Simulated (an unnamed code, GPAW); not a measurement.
## Ballistic transport through a Nb chain with one O atom in line, from relaxation to T(E)

Aim: the conductance of a Nb chain with one O atom in line after relaxation, and whether geometry, basis or functional moves it most.

Main program and level: GPAW 26.7.0 and the unnamed code; unnamed-code plane waves; relaxation of the junction with the lead ends held, in the first sound run; inputs show where later runs differ.

**1. Starting point**

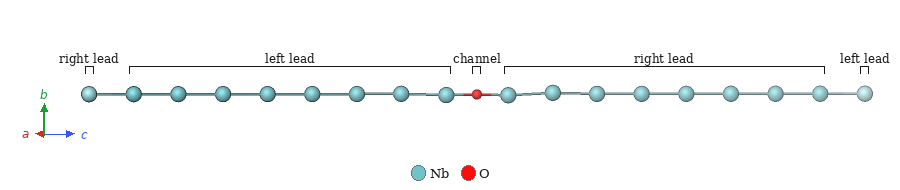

The cell as given, from the side, with the c axis across the page (niobium teal, oxygen red). Some periodic images of atoms are drawn too.

The cell holds 17 atoms: 16 Nb and 1 O. Cell: a = 9.000 Å, b = 9.000 Å, c = 38.489 Å, α = 90.0°, β = 90.0°, γ = 90.0°. Regions: left lead, 8 atoms (8 Nb); channel, 1 atom (1 O); right lead, 8 atoms (8 Nb). Vacuum lies along a and b. The structure is stacked along c, and the current runs across the ab planes.

**2. Relaxation**

Transmission follows bond lengths closely, so the atoms between the held lead ends are relaxed first, from a slightly shaken start that lets symmetry break.

File input.yaml:

```yaml
crystal:
  lattice:
    - [9.0, 0.0, 0.0]
    - [0.0, 9.0, 0.0]
    - [0.0, 0.0, 38.4888]
  atoms:
    - { symbol: Nb, position: [0.5, 0.5, 0.0305283615] }
    - { symbol: Nb, position: [0.5, 0.5, 0.0915850845] }
    - { symbol: Nb, position: [0.5, 0.5, 0.1526418075] }
    - { symbol: Nb, position: [0.5, 0.5, 0.2136985305] }
    - { symbol: Nb, position: [0.5, 0.5, 0.2747552535] }
    - { symbol: Nb, position: [0.5, 0.5, 0.3358119765] }
    - { symbol: Nb, position: [0.5036708748, 0.5011281043, 0.39644782] }
    - { symbol: Nb, position: [0.4957991938, 0.4936845958, 0.45793995] }
    - { symbol: O, position: [0.4972981097, 0.4970928135, 0.4998269864] }
    - { symbol: Nb, position: [0.4998271799, 0.4924107239, 0.5427956808] }
    - { symbol: Nb, position: [0.493243848, 0.506198747, 0.6035916174] }
    - { symbol: Nb, position: [0.5, 0.5, 0.6641880235] }
    - { symbol: Nb, position: [0.5, 0.5, 0.7252447465] }
    - { symbol: Nb, position: [0.5, 0.5, 0.7863014695] }
    - { symbol: Nb, position: [0.5, 0.5, 0.8473581925] }
    - { symbol: Nb, position: [0.5, 0.5, 0.9084149155] }
    - { symbol: Nb, position: [0.5, 0.5, 0.9694716385] }
kpoints:
  mp_grid: { grid: [1, 1, 2] }
hamiltonian:
  xc: pbe
scf:
  occupations: { method: fermi_dirac, width: 0.1 }
relax:
  f_tol: 0.03
  max_steps: 80
  constraints: [{ sites: [0, 1, 2, 3, 4, 5, 11, 12, 13, 14, 15, 16] }]
```

The run is started by

```
> dft run input.yaml --threads 4 --pin off --max-ram 8192MiB --backend cpu --events-out ev --progress --plain --runs-dir out
```

Numbers of over 12 decimals in the logs are rounded to 6 here.

What it wrote:

```text
Engine: dft, x86_64-unknown-linux-gnu
Pseudopotentials: kind: paw
Pseudopotential: Nb, paw, valence charge 13, recommended cutoff 420 eV (normal), Nb.paw
Pseudopotential: O, paw, valence charge 6, recommended cutoff 420 eV (normal), O.paw
Functional definition: PBE
  parameter kappa = 0.804
  parameter beta = 0.066725
  exchange = pbe_x(kappa = kappa, mu = beta*pi^2/3)
  correlation = pbe_c(beta = beta)
Crystal: 17 atoms, lattice volume = 3117.593 Å³
Basis set: ecut = 420 eV, 60853 PW (Γ), exchange–correlation on 128×128×540 points (8 copies of the dense FFT grid, shifted against one another)
Bands: 129, of which v1, the nominal top of the filled ones, is band 107 counted from 1 (106 counted from 0)
Symmetry: 1 space group operations
Space group: P1 (ITA 1), of the structure as read, at distance tolerance 1.5e-4 Å
k-points: 2
Non-local potential: Nb, projectors of the file, l = 0: 3, l = 1: 2, l = 2: 2, l = 3: 1
Non-local potential: O, projectors of the file, l = 0: 2, l = 1: 2, l = 2: 1
PAW form: soft (Blöchl's): semilocal exchange-correlation on the pseudo side does not see the compensation charge
PAW one-centre angular grid: Nb, 590 points (default); XC on 64 Gauss nodes
PAW one-centre angular grid: O, 110 points (default); XC on 64 Gauss nodes
Initial density: superposition of atomic densities (neutral atoms: chi_scale 0, normalization atom), corrected by the library's trained network
Initial wavefunctions: pseudopotential atomic-orbital guess
Functional: x = pbe(κ = 0.804, μ = 0.219515), c = pbe(β = 0.066725)
SCF iter   1: F=—  HF=-73332.281447 eV  |F-HF|=—  |Δ(HF+E_count)|=         —  Δρ=9.42e-3  dr2=1.79e1  ethr=1.77e-3  ⟨swp⟩=8.0  Hψ=1055  notcnv=0
preconditioner: auto → LDOS  [metal: Δε(μ)=0.045 eV  Ē_g=2.242 eV  σ=0.100 eV  W_gap=0.11  n_scr=288 (ndim 8)  ℏωp=6.1 eV  f_vac=0.691  D(μ)=46.76/eV (n_scr^D=264)  β→1.0]
SCF iter   2: F=—  HF=-73332.093490 eV  |F-HF|=—  |Δ(HF+E_count)|=   1.88e-1  Δρ=6.93e-3  dr2=2.14e0  ethr=1.77e-3  ⟨swp⟩=4.0  Hψ=559  notcnv=0
SCF iter   3: F=—  HF=-73331.791543 eV  |F-HF|=—  |Δ(HF+E_count)|=   3.02e-1  Δρ=2.48e-3  dr2=3.89e-1  ethr=9.98e-4  ⟨swp⟩=3.0  Hψ=560  notcnv=0
SCF iter   4: F=—  HF=-73331.718602 eV  |F-HF|=—  |Δ(HF+E_count)|=   7.29e-2  Δρ=7.03e-4  dr2=2.65e-2  ethr=1.82e-4  ⟨swp⟩=2.0  Hψ=384  notcnv=0
SCF iter   5: F=—  HF=-73331.714742 eV  |F-HF|=—  |Δ(HF+E_count)|=   3.86e-3  Δρ=2.23e-4  dr2=4.42e-3  ethr=1.24e-5  ⟨swp⟩=2.0  Hψ=368  notcnv=0
SCF iter   6: F=—  HF=-73331.716159 eV  |F-HF|=—  |Δ(HF+E_count)|=   1.42e-3  Δρ=1.22e-4  dr2=1.24e-3  ethr=2.07e-6  ⟨swp⟩=2.5  Hψ=375  notcnv=0
SCF iter   7: F=—  HF=-73331.716050 eV  |F-HF|=—  |Δ(HF+E_count)|=   1.09e-4  Δρ=3.16e-5  dr2=8.11e-5  ethr=5.81e-7  ⟨swp⟩=3.0  Hψ=416  notcnv=0
SCF iter   8: F=-73331.716051 eV  HF=-73331.716055 eV  |F-HF|=4.06e-6  |Δ(HF+E_count)|=   4.93e-6  Δρ=1.24e-5  dr2=1.12e-5  ethr=1.05e-8  ⟨swp⟩=6.0  Hψ=925  notcnv=0
SCF 1 converged in 8 iterations: F = -73331.716051 eV  dr2 = 1.12e-5
  greatest PAW one-centre occupation: 0.998 electrons in one spin orbital (limit 2), on the Nb atom at site 7 (counted from 0), in its partial waves of l = 0
relax step   1: F+E_penalty+E_count = -73331.71605105 eV  Δ(F+E_penalty+E_count) = +0.000e0 eV  max|allowed force component| = 1.480e1 eV/Å  Δτ_max = 0.0000 Å  (8 SCF iters, dr2 threshold 2.25e-5 eV, accepted)
Initial density: handed on by an earlier stage of this run
Initial wavefunctions: those handed on with the density
SCF iter   1: F=—  HF=-73334.913475 eV  |F-HF|=—  |Δ(HF+E_count)|=         —  Δρ=7.08e-3  dr2=7.47e0  ethr=3.10e-3  ⟨swp⟩=4.0  Hψ=663  notcnv=0
preconditioner: auto → LDOS  [metal: Δε(μ)=0.080 eV  Ē_g=2.185 eV  σ=0.100 eV  W_gap=0.19  n_scr=288 (ndim 8)  ℏωp=6.1 eV  f_vac=0.687  D(μ)=43.60/eV (n_scr^D=206)  β→1.0]
SCF iter   2: F=—  HF=-73334.575037 eV  |F-HF|=—  |Δ(HF+E_count)|=   3.38e-1  Δρ=2.69e-3  dr2=9.65e-1  ethr=3.10e-3  ⟨swp⟩=2.0  Hψ=301  notcnv=0
SCF iter   3: F=—  HF=-73334.578746 eV  |F-HF|=—  |Δ(HF+E_count)|=   3.71e-3  Δρ=9.01e-4  dr2=5.52e-2  ethr=4.51e-4  ⟨swp⟩=2.0  Hψ=407  notcnv=0
SCF iter   4: F=—  HF=-73334.578391 eV  |F-HF|=—  |Δ(HF+E_count)|=   3.56e-4  Δρ=3.75e-4  dr2=1.27e-2  ethr=2.58e-5  ⟨swp⟩=2.0  Hψ=400  notcnv=0
SCF iter   5: F=—  HF=-73334.577979 eV  |F-HF|=—  |Δ(HF+E_count)|=   4.11e-4  Δρ=1.39e-4  dr2=2.09e-3  ethr=5.95e-6  ⟨swp⟩=2.0  Hψ=358  notcnv=0
SCF iter   6: F=-73334.578056 eV  HF=-73334.578068 eV  |F-HF|=1.16e-5  |Δ(HF+E_count)|=   8.83e-5  Δρ=2.71e-5  dr2=4.46e-5  ethr=4.67e-8  ⟨swp⟩=5.0  Hψ=1070  notcnv=0
SCF 2 converged in 6 iterations: F = -73334.578056 eV  dr2 = 4.46e-5
relax step   2: F+E_penalty+E_count = -73334.57805612 eV  Δ(F+E_penalty+E_count) = -2.862e0 eV  max|allowed force component| = 5.579e0 eV/Å  Δτ_max = 0.1708 Å  (6 SCF iters, dr2 threshold 1.00e-4 eV, accepted)
SCF iter   1: F=—  HF=-73337.244210 eV  |F-HF|=—  |Δ(HF+E_count)|=         —  Δρ=1.34e-2  dr2=4.44e1  ethr=3.10e-3  ⟨swp⟩=5.5  Hψ=789  notcnv=0
preconditioner: auto → LDOS  [metal: Δε(μ)=0.164 eV  Ē_g=2.243 eV  σ=0.100 eV  W_gap=0.39  n_scr=288 (ndim 8)  ℏωp=6.1 eV  f_vac=0.689  D(μ)=36.51/eV (n_scr^D=148)  β→1.0]
SCF iter   2: F=—  HF=-73339.266490 eV  |F-HF|=—  |Δ(HF+E_count)|=    2.02e0  Δρ=2.01e-2  dr2=1.69e2  ethr=3.10e-3  ⟨swp⟩=6.0  Hψ=467  notcnv=0  recentre
SCF iter   3: F=—  HF=-73335.793499 eV  |F-HF|=—  |Δ(HF+E_count)|=    3.47e0  Δρ=6.27e-3  dr2=1.05e1  ethr=3.10e-3  ⟨swp⟩=5.0  Hψ=527  notcnv=0
SCF iter   4: F=—  HF=-73335.499977 eV  |F-HF|=—  |Δ(HF+E_count)|=   2.94e-1  Δρ=1.72e-3  dr2=9.64e-1  ethr=3.10e-3  ⟨swp⟩=1.0  Hψ=298  notcnv=0
SCF iter   5: F=—  HF=-73335.495202 eV  |F-HF|=—  |Δ(HF+E_count)|=   4.78e-3  Δρ=6.96e-4  dr2=3.86e-2  ethr=4.51e-4  ⟨swp⟩=1.0  Hψ=258  notcnv=0
SCF iter   6: F=—  HF=-73335.493537 eV  |F-HF|=—  |Δ(HF+E_count)|=   1.67e-3  Δρ=4.05e-4  dr2=3.17e-2  ethr=1.80e-5  ⟨swp⟩=2.0  Hψ=437  notcnv=0
SCF iter   7: F=—  HF=-73335.493406 eV  |F-HF|=—  |Δ(HF+E_count)|=   1.31e-4  Δρ=1.15e-4  dr2=1.26e-3  ethr=1.48e-5  ⟨swp⟩=1.0  Hψ=258  notcnv=0
SCF iter   8: F=—  HF=-73335.493498 eV  |F-HF|=—  |Δ(HF+E_count)|=   9.22e-5  Δρ=5.35e-5  dr2=8.00e-4  ethr=5.90e-7  ⟨swp⟩=2.5  Hψ=353  notcnv=0
SCF iter   9: F=-73335.493494 eV  HF=-73335.493507 eV  |F-HF|=1.25e-5  |Δ(HF+E_count)|=   8.84e-6  Δρ=1.62e-5  dr2=1.90e-5  ethr=4.67e-8  ⟨swp⟩=4.0  Hψ=892  notcnv=0
SCF 3 converged in 9 iterations: F = -73335.493494 eV  dr2 = 1.90e-5
  greatest PAW one-centre occupation: 0.998 electrons in one spin orbital (limit 2), on the Nb atom at site 11 (counted from 0), in its partial waves of l = 0
relax step   3: F+E_penalty+E_count = -73335.49349427 eV  Δ(F+E_penalty+E_count) = -9.154e-1 eV  max|allowed force component| = 2.302e0 eV/Å  Δτ_max = 0.1963 Å  (9 SCF iters, dr2 threshold 1.00e-4 eV, accepted)
[... from here on, the SCF cycles and remarks between the steps are left out ...]
relax step   4: F+E_penalty+E_count = -73335.90953961 eV  Δ(F+E_penalty+E_count) = -4.160e-1 eV  max|allowed force component| = 6.923e-1 eV/Å  Δτ_max = 0.1944 Å  (7 SCF iters, dr2 threshold 1.00e-4 eV, accepted)
relax step   5: F+E_penalty+E_count = -73336.22240720 eV  Δ(F+E_penalty+E_count) = -3.129e-1 eV  max|allowed force component| = 6.536e-1 eV/Å  Δτ_max = 0.1954 Å  (7 SCF iters, dr2 threshold 4.34e-5 eV, accepted)
relax step   6: F+E_penalty+E_count = -73336.42785091 eV  Δ(F+E_penalty+E_count) = -2.054e-1 eV  max|allowed force component| = 8.411e-1 eV/Å  Δτ_max = 0.2000 Å  (8 SCF iters, dr2 threshold 3.86e-5 eV, accepted)
relax step   7: F+E_penalty+E_count = -73336.61490632 eV  Δ(F+E_penalty+E_count) = -1.871e-1 eV  max|allowed force component| = 1.018e0 eV/Å  Δτ_max = 0.1959 Å  (8 SCF iters, dr2 threshold 1.00e-4 eV, accepted)
relax step   8: F+E_penalty+E_count = -73336.83477789 eV  Δ(F+E_penalty+E_count) = -2.199e-1 eV  max|allowed force component| = 1.035e0 eV/Å  Δτ_max = 0.1951 Å  (8 SCF iters, dr2 threshold 1.00e-4 eV, accepted)
relax step   9: F+E_penalty+E_count = -73337.04447069 eV  Δ(F+E_penalty+E_count) = -2.097e-1 eV  max|allowed force component| = 1.030e0 eV/Å  Δτ_max = 0.1956 Å  (8 SCF iters, dr2 threshold 1.00e-4 eV, accepted)
relax step  10: F+E_penalty+E_count = -73337.21573978 eV  Δ(F+E_penalty+E_count) = -1.713e-1 eV  max|allowed force component| = 1.081e0 eV/Å  Δτ_max = 0.1945 Å  (8 SCF iters, dr2 threshold 1.00e-4 eV, accepted)
relax step  11: F+E_penalty+E_count = -73337.38644495 eV  Δ(F+E_penalty+E_count) = -1.707e-1 eV  max|allowed force component| = 8.122e-1 eV/Å  Δτ_max = 0.1999 Å  (8 SCF iters, dr2 threshold 1.00e-4 eV, accepted)
relax step  12: F+E_penalty+E_count = -73337.50580902 eV  Δ(F+E_penalty+E_count) = -1.194e-1 eV  max|allowed force component| = 6.223e-1 eV/Å  Δτ_max = 0.1942 Å  (8 SCF iters, dr2 threshold 1.00e-4 eV, accepted)
relax step  13: F+E_penalty+E_count = -73337.58506504 eV  Δ(F+E_penalty+E_count) = -7.926e-2 eV  max|allowed force component| = 3.714e-1 eV/Å  Δτ_max = 0.2000 Å  (8 SCF iters, dr2 threshold 1.00e-4 eV, accepted)
relax step  14: F+E_penalty+E_count = -73337.60862908 eV  Δ(F+E_penalty+E_count) = -2.356e-2 eV  max|allowed force component| = 3.968e-1 eV/Å  Δτ_max = 0.1983 Å  (8 SCF iters, dr2 threshold 4.91e-5 eV, accepted)
relax step  15: F+E_penalty+E_count = -73337.61151913 eV  Δ(F+E_penalty+E_count) = -2.890e-3 eV  max|allowed force component| = 2.112e-1 eV/Å  Δτ_max = 0.1961 Å  (9 SCF iters, dr2 threshold 5.61e-5 eV, accepted)
relax step  16: F+E_penalty+E_count = -73337.62438957 eV  Δ(F+E_penalty+E_count) = -1.287e-2 eV  max|allowed force component| = 1.063e-1 eV/Å  Δτ_max = 0.1177 Å  (9 SCF iters, dr2 threshold 1.26e-5 eV, accepted)
relax step  17: F+E_penalty+E_count = -73337.62562761 eV  Δ(F+E_penalty+E_count) = -1.238e-3 eV  max|allowed force component| = 4.354e-2 eV/Å  Δτ_max = 0.0408 Å  (8 SCF iters, dr2 threshold 2.87e-6 eV, accepted)
relax step  18: F+E_penalty+E_count = -73337.62637677 eV  Δ(F+E_penalty+E_count) = -7.492e-4 eV  max|allowed force component| = 1.779e-2 eV/Å  Δτ_max = 0.0342 Å  (10 SCF iters, accepted)
SCF iter   1: F=—  HF=-73337.631252 eV  |F-HF|=—  |Δ(HF+E_count)|=         —  Δρ=9.14e-4  dr2=5.49e-2  ethr=2.76e-4  ⟨swp⟩=3.0  Hψ=556  notcnv=0
preconditioner: auto → LDOS  [metal: Δε(μ)=0.077 eV  Ē_g=2.045 eV  σ=0.100 eV  W_gap=0.19  n_scr=288 (ndim 8)  ℏωp=6.1 eV  f_vac=0.685  D(μ)=47.04/eV (n_scr^D=264)  β→1.0]
SCF iter   2: F=—  HF=-73337.627860 eV  |F-HF|=—  |Δ(HF+E_count)|=   3.39e-3  Δρ=5.99e-4  dr2=2.84e-2  ethr=2.57e-5  ⟨swp⟩=2.0  Hψ=480  notcnv=0
SCF iter   3: F=—  HF=-73337.626105 eV  |F-HF|=—  |Δ(HF+E_count)|=   1.76e-3  Δρ=2.74e-4  dr2=7.16e-3  ethr=1.33e-5  ⟨swp⟩=2.0  Hψ=354  notcnv=0
SCF iter   4: F=—  HF=-73337.625797 eV  |F-HF|=—  |Δ(HF+E_count)|=   3.08e-4  Δρ=1.42e-4  dr2=1.89e-3  ethr=3.35e-6  ⟨swp⟩=2.0  Hψ=304  notcnv=0
SCF iter   5: F=—  HF=-73337.625711 eV  |F-HF|=—  |Δ(HF+E_count)|=   8.59e-5  Δρ=7.50e-5  dr2=4.62e-4  ethr=8.83e-7  ⟨swp⟩=2.0  Hψ=318  notcnv=0
SCF iter   6: F=—  HF=-73337.625689 eV  |F-HF|=—  |Δ(HF+E_count)|=   2.17e-5  Δρ=3.15e-5  dr2=8.86e-5  ethr=2.16e-7  ⟨swp⟩=2.0  Hψ=362  notcnv=0
SCF iter   7: F=—  HF=-73337.626523 eV  |F-HF|=—  |Δ(HF+E_count)|=   8.34e-4  Δρ=8.88e-6  dr2=4.79e-6  ethr=4.14e-8  ⟨swp⟩=2.5  Hψ=343  notcnv=0
SCF iter   8: F=—  HF=-73337.626524 eV  |F-HF|=—  |Δ(HF+E_count)|=   1.17e-6  Δρ=3.71e-6  dr2=9.42e-7  ethr=2.24e-9  ⟨swp⟩=3.5  Hψ=562  notcnv=0
SCF iter   9: F=-73337.626524 eV  HF=-73337.626524 eV  |F-HF|=4.99e-9  |Δ(HF+E_count)|=   1.14e-7  Δρ=1.15e-6  dr2=7.27e-8  ethr=4.67e-11  ⟨swp⟩=4.5  Hψ=1057  notcnv=0
SCF 19 converged in 9 iterations: F = -73337.626524 eV  dr2 = 7.27e-8
relax step  19: F+E_penalty+E_count = -73337.62652430 eV  Δ(F+E_penalty+E_count) = -1.475e-4 eV  max|allowed force component| = 2.469e-2 eV/Å  Δτ_max = 0.0359 Å  (9 SCF iters, accepted)
SCF converged after 9 iterations
Free energy (F): -73337.626524 eV
Harris-Foulkes:  -73337.626524 eV  (|F-HF|=4.99e-9)
Internal energy: -73336.116611 eV  (E = F + TS)
E sigma→0 (E₀):  -73336.871568 eV
Entropy (-TS):   -1.509913 eV (-88.818 meV/atom)
Fermi energy:    -1.854755 eV
--- Per-component energies (eV) ---
  E_band       = -5263.516792
  E_kinetic    = 6468.676504
  E_local      = -48778.176025  (includes V_loc(G=0)·N_el)
  E_nonlocal   = 2048.666424
  E_hartree    = 20098.894416
  E_xc         = -2818.613030
  E_vxc        = -3414.731062  (∫ρ·V_xc dr)
  E_paw        = -49356.326326  (= ΣΔE_a)
  E_vpaw       = -1785.736588  (= ΣTr[D̂ρ^β])
  E_aug_tail   = 0.002523  (compensation charges beyond the density's cutoff)
  E_ewald      = -999.241095
  E_smearing   = -1.509913  (= −TS)
  E_closure    = 0.000000  (closes the sum)
  Σ components = -73337.626524   (vs F -73337.626524, Δ=0.00e0)
--- Forces (eV/Å), atoms counted from 1 ---
  atom   1  Nb     0.00342853    -0.00816524     0.25584148
  atom   2  Nb    -0.01375723     0.02380940    -0.57699364
  atom   3  Nb     0.02576905    -0.04104680     1.05491109
  atom   4  Nb    -0.02875593     0.04432443    -1.94194574
  atom   5  Nb     0.02425672    -0.03592836     4.06750867
  atom   6  Nb    -0.04706305     0.07466199    -2.45439674
  atom   7  Nb     0.00028633    -0.00325760     0.01501752
  atom   8  Nb    -0.00263831     0.00027478    -0.01075708
  atom   9  O      0.00047656    -0.00488332    -0.00446005
  atom  10  Nb    -0.01029772     0.01697338     0.00671144
  atom  11  Nb     0.00671288    -0.02468686    -0.00110988
  atom  12  Nb     0.23573579    -0.32275265    -0.61452750
  atom  13  Nb    -0.16790047     0.24214031     0.30633480
  atom  14  Nb    -0.02184970     0.03153587    -0.00037343
  atom  15  Nb     0.00310859    -0.00540041    -0.02396603
  atom  16  Nb    -0.01537518     0.02179880     0.00943935
  atom  17  Nb     0.00785318    -0.00936656    -0.08721328
  max |Σ_I F_I| component: 3.12e-5 eV/Å
--- Relaxed structure (19 steps of the walk, 19 accepted, 0 SCFs on fresh bases) ---
  F+E_penalty+E_count = -73337.62652430 eV   max|allowed force component| = 2.469e-2 eV/Å
  atoms:
    - { symbol: Nb, position: [0.5, 0.5, 0.030528] }
    - { symbol: Nb, position: [0.5, 0.5, 0.0915850845] }
    - { symbol: Nb, position: [0.5, 0.5, 0.1526418075] }
    - { symbol: Nb, position: [0.5, 0.5, 0.213699] }
    - { symbol: Nb, position: [0.5, 0.5, 0.2747552535] }
    - { symbol: Nb, position: [0.5, 0.5, 0.3358119765] }
    - { symbol: Nb, position: [0.482290, 0.528746, 0.431701] }
    - { symbol: Nb, position: [0.471453, 0.545411, 0.484142] }
    - { symbol: O, position: [0.464385, 0.556580, 0.540322] }
    - { symbol: Nb, position: [0.510235, 0.493663, 0.584930] }
    - { symbol: Nb, position: [0.391098, 0.656117, 0.624308] }
    - { symbol: Nb, position: [0.5, 0.5, 0.6641880235] }
    - { symbol: Nb, position: [0.5, 0.5, 0.7252447465] }
    - { symbol: Nb, position: [0.5, 0.5, 0.786301] }
    - { symbol: Nb, position: [0.5, 0.5, 0.847358] }
    - { symbol: Nb, position: [0.5, 0.5, 0.908415] }
    - { symbol: Nb, position: [0.5, 0.5, 0.969472] }
```

The job ended after 2.7 min (4 threads of Intel Xeon 6975P-C (Granite Rapids), shared host; peak memory 4.1 GiB; 10 min of CPU time).

Relaxation path:

```
step  energy less that of the first step (eV)  largest force component (eV/Å)
   1                                   0.0000                         14.8011
   2                                  -2.8620                          5.5788
   3                                  -3.7774                          2.3019
   4                                  -4.1935                          0.6923
   5                                  -4.5064                          0.6535
   6                                  -4.7118                          0.8411
   7                                  -4.8989                          1.0184
   8                                  -5.1187                          1.0347
   9                                  -5.3284                          1.0303
  10                                  -5.4997                          1.0807
  11                                  -5.6704                          0.8122
  12                                  -5.7898                          0.6223
  13                                  -5.8690                          0.3714
  14                                  -5.8926                          0.3968
  15                                  -5.8955                          0.2112
  16                                  -5.9083                          0.1063
  17                                  -5.9096                          0.0435
  18                                  -5.9103                          0.0178
  19                                  -5.9105                          0.0247
```

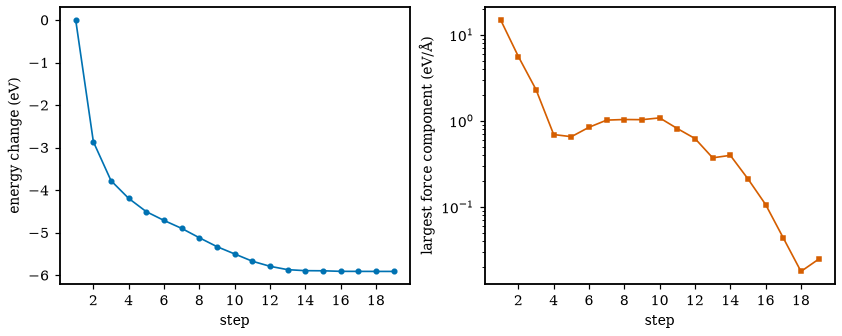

Energy and largest force along the relaxation.

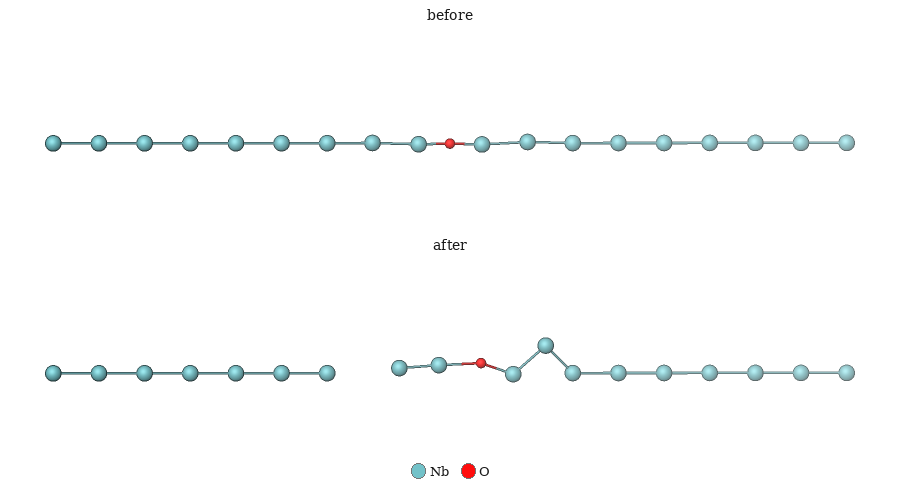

The structure before and after the relaxation, drawn at the same scale.

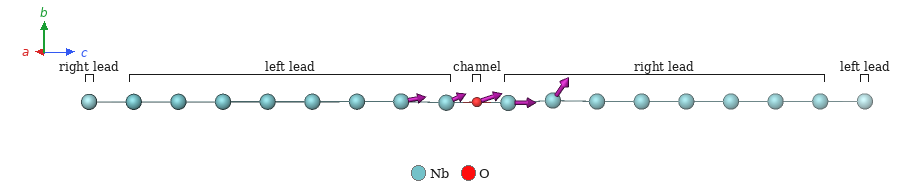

Displacements in the relaxation, scaled; the longest in the cell stands for 1.82 Å. Some periodic images of atoms are drawn too.

The atoms that moved most (Å):

```
atom      dx     dy     dz  length
Nb11  -0.919  1.349  0.797   1.817
  O9  -0.296  0.535  1.559   1.674
Nb10   0.094  0.011  1.622   1.624
 Nb7  -0.192  0.249  1.357   1.393
 Nb8  -0.219  0.466  1.008   1.132
```

This step gave:

```yaml
free_energy: -73337.6265 eV
smearing_term_ts: 1.510 eV
symmetry_operations: 1
```

The relaxation lowered the energy of the cell by 5.91 eV.

[end of part 1 of 4]

[Logs are printed without paths, hosts, clocks, repeated set-up lines and the standing remarks that a program may print on its own settings, such as how far it seeks lower states.]

[Hosts, paths, dates, database ids (printed as entryN), source tags and the programs' standing remarks are cut or masked in the printed files.]
